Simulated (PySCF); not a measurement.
Run report: C3H9N, geometry relaxation

System: C3H9N, SMILES CN(C)C.
Method: PBE0-D3(BJ)/ma-def2-SVP geometry optimisation, gas phase (PySCF 2.14.0).

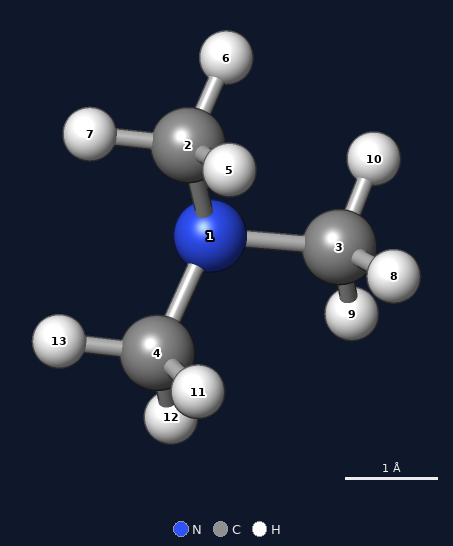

**Figure 1.** The input geometry (ball-and-stick view, seen at a tilt; atoms are numbered from 1 in the order of the input).

**Input file**
```
{"job": {"xc": "PBE0", "basis": "ma-def2-SVP", "d3": "d3bj", "grid": 1, "kind": "geom"}, "charge": 0, "multiplicity": 1}
N      0.133559    -0.108427     0.525701
C      0.217638     1.328902     0.381195
C     -1.225913    -0.575934     0.359059
C      1.038401    -0.778696    -0.383103
H     -0.057511     1.672510    -0.629542
H     -0.449673     1.800241     1.100985
H      1.237443     1.649066     0.590462
H     -1.636860    -0.348864    -0.638311
H     -1.253512    -1.654409     0.507768
H     -1.859009    -0.105821     1.110457
H      0.802057    -0.583715    -1.441993
H      0.989304    -1.852551    -0.209620
H      2.055300    -0.441328    -0.187106
```

The first line tells a small driver script what to run in PySCF; the rest is the geometry in Å.

Machine: 1 CPU thread, shared host.

Launch command:
```bash
OMP_NUM_THREADS=1 python <driver script> task.json out
```

**What the program printed**
```
step   0  E = -174.14174045  max force = 0.012452
step   1  E = -174.14294659  max force = 0.002112
step   2  E = -174.14296720  max force = 0.000127
step   3  E = -174.14296228  max force = 0.000176
step   4  E = -174.14296642  max force = 0.000159
optimisation converged
```

**Trajectory as extended XYZ (Å, eV, eV/Å), 5 frames, from step=0 to step=4**
```
13
Properties=species:S:1:pos:R:3:forces:R:3 step=0 energy=-4738.63812
N     0.1336   -0.1084    0.5257   -0.1319   0.1049  -0.4318
C     0.2176    1.3289    0.3812    0.0076  -0.6403   0.1833
C    -1.2259   -0.5759    0.3591    0.6154   0.1764   0.1873
C     1.0384   -0.7787   -0.3831   -0.3483   0.2495   0.5035
H    -0.0575    1.6725   -0.6295   -0.0964   0.1415  -0.3278
H    -0.4497    1.8002    1.1010   -0.2108   0.2714   0.2426
H     1.2374    1.6491    0.5905    0.3447   0.2240   0.0615
H    -1.6369   -0.3489   -0.6383   -0.1592   0.0577  -0.3289
H    -1.2535   -1.6544    0.5078   -0.1126  -0.3942   0.0477
H    -1.8590   -0.1058    1.1105   -0.3180   0.1187   0.2350
H     0.8021   -0.5837   -1.4420   -0.0583   0.0517  -0.3651
H     0.9893   -1.8525   -0.2096    0.0596  -0.4167  -0.0031
H     2.0553   -0.4413   -0.1871    0.4082   0.0553  -0.0042
13
Properties=species:S:1:pos:R:3:forces:R:3 step=1 energy=-4738.67094
N     0.1262   -0.1031    0.5012    0.0011   0.0055  -0.0035
C     0.2181    1.3282    0.3903   -0.0013   0.1086  -0.0262
C    -1.2244   -0.5772    0.3596   -0.1037  -0.0366  -0.0215
C     1.0391   -0.7794   -0.3811    0.0638  -0.0472  -0.0787
H    -0.0685    1.7049   -0.6219    0.0118  -0.0173   0.0525
H    -0.4438    1.8120    1.1263    0.0209  -0.0204  -0.0134
H     1.2481    1.6630    0.5926   -0.0251  -0.0182  -0.0034
H    -1.6570   -0.3671   -0.6489    0.0239  -0.0122   0.0505
H    -1.2652   -1.6665    0.5201    0.0061   0.0304   0.0014
H    -1.8776   -0.1023    1.1091    0.0250  -0.0082  -0.0173
H     0.8174   -0.5966   -1.4608    0.0100  -0.0089   0.0546
H     1.0000   -1.8673   -0.2112   -0.0017   0.0304   0.0022
H     2.0721   -0.4464   -0.1913   -0.0310  -0.0059   0.0027
13
Properties=species:S:1:pos:R:3:forces:R:3 step=2 energy=-4738.67150
N     0.1262   -0.1008    0.4957   -0.0041   0.0002  -0.0066
C     0.2167    1.3320    0.3863    0.0010   0.0021   0.0005
C    -1.2253   -0.5798    0.3633   -0.0002   0.0008  -0.0037
C     1.0407   -0.7797   -0.3855    0.0019   0.0008  -0.0007
H    -0.0756    1.7106   -0.6214   -0.0006   0.0020   0.0039
H    -0.4399    1.8120    1.1283    0.0054  -0.0027  -0.0009
H     1.2477    1.6643    0.5838   -0.0048  -0.0025  -0.0020
H    -1.6622   -0.3776   -0.6429   -0.0025  -0.0041   0.0049
H    -1.2613   -1.6672    0.5320    0.0009   0.0043   0.0033
H    -1.8739   -0.1009    1.1131    0.0047  -0.0011  -0.0020
H     0.8201   -0.6000   -1.4640    0.0023  -0.0032   0.0024
H     1.0011   -1.8661   -0.2112    0.0006   0.0051   0.0012
H     2.0720   -0.4453   -0.1939   -0.0046  -0.0017  -0.0002
13
Properties=species:S:1:pos:R:3:forces:R:3 step=3 energy=-4738.67137
N     0.1273   -0.0989    0.4924   -0.0025  -0.0006  -0.0021
C     0.2162    1.3338    0.3812    0.0010  -0.0083   0.0037
C    -1.2240   -0.5809    0.3699    0.0091   0.0033  -0.0008
C     1.0399   -0.7798   -0.3890   -0.0034   0.0047   0.0074
H    -0.0831    1.7127   -0.6240   -0.0025   0.0013  -0.0040
H    -0.4349    1.8135    1.1280    0.0001   0.0020   0.0017
H     1.2483    1.6661    0.5718    0.0018   0.0015  -0.0018
H    -1.6671   -0.3862   -0.6348   -0.0039  -0.0007  -0.0034
H    -1.2571   -1.6670    0.5460   -0.0003  -0.0019   0.0025
H    -1.8690   -0.0983    1.1201   -0.0005   0.0011   0.0021
H     0.8175   -0.6040   -1.4675   -0.0017  -0.0005  -0.0046
H     1.0012   -1.8654   -0.2109    0.0005  -0.0019   0.0008
H     2.0712   -0.4444   -0.2001    0.0022   0.0002  -0.0015
13
Properties=species:S:1:pos:R:3:forces:R:3 step=4 energy=-4738.67148
N     0.1263   -0.1000    0.4940   -0.0034   0.0010  -0.0082
C     0.2167    1.3328    0.3844    0.0007  -0.0033   0.0036
C    -1.2251   -0.5799    0.3653    0.0038   0.0005   0.0012
C     1.0403   -0.7800   -0.3868   -0.0002   0.0019   0.0044
H    -0.0780    1.7123   -0.6220   -0.0021   0.0010  -0.0015
H    -0.4375    1.8124    1.1285    0.0016   0.0008   0.0013
H     1.2482    1.6644    0.5796    0.0007   0.0004  -0.0017
H    -1.6648   -0.3807   -0.6401   -0.0017  -0.0013  -0.0010
H    -1.2600   -1.6667    0.5370   -0.0001  -0.0002   0.0029
H    -1.8720   -0.0996    1.1154    0.0002   0.0007   0.0009
H     0.8196   -0.6026   -1.4655   -0.0007  -0.0008  -0.0021
H     1.0010   -1.8659   -0.2103    0.0006  -0.0005   0.0007
H     2.0715   -0.4452   -0.1959    0.0006  -0.0002  -0.0006
```

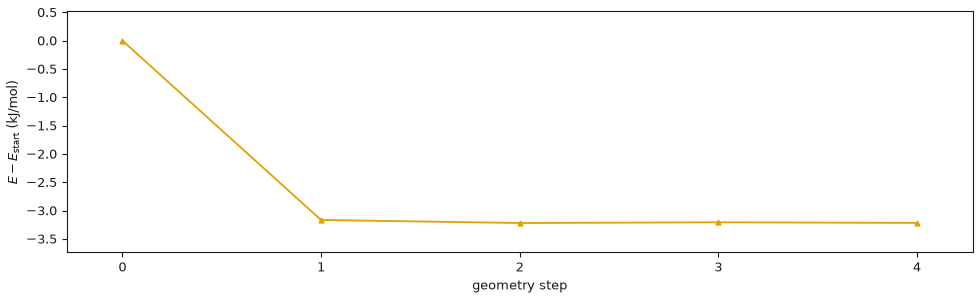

**Figure 2.** Progress of the relaxation, step by step (steps are counted from 0).

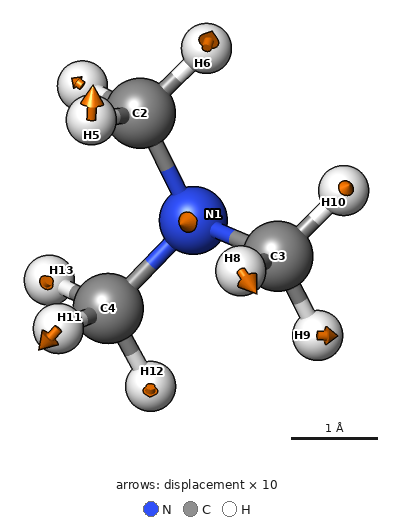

**Figure 3.** The starting structure with the displacements as orange arrows, magnified 10 times (ball-and-stick view, seen at a tilt). The two geometries are laid on each other by the best rigid fit. H5 moves most after the best rigid fit: 0.044 Å. By element the largest moves are H 0.044 Å, N 0.033 Å, C 0.007 Å. Distances before and after: C2–H5 1.102 → 1.115 Å, C2–H6 1.089 → 1.101 Å, N1–C2 1.447 → 1.440 Å. After 4 geometry steps the energy has fallen by 3.22 kJ/mol. The largest force component goes from 0.64 to 0.0082 eV/Å. (Atoms are counted from 1 in the order of the input.)

**Summary**

```json
{"quantity": "outcome", "value": "converged"}
{"quantity": "total energy", "value": "−174.142966 hartree"}
{"quantity": "dipole moment", "value": "0.52 D"}
{"quantity": "point group", "value": "C3v"}
{"quantity": "wall time", "value": "11 s"}
{"quantity": "peak memory", "value": "0.49 GiB"}
```

Hardware used: one thread of AMD EPYC 9R45. The machine was shared with other jobs.
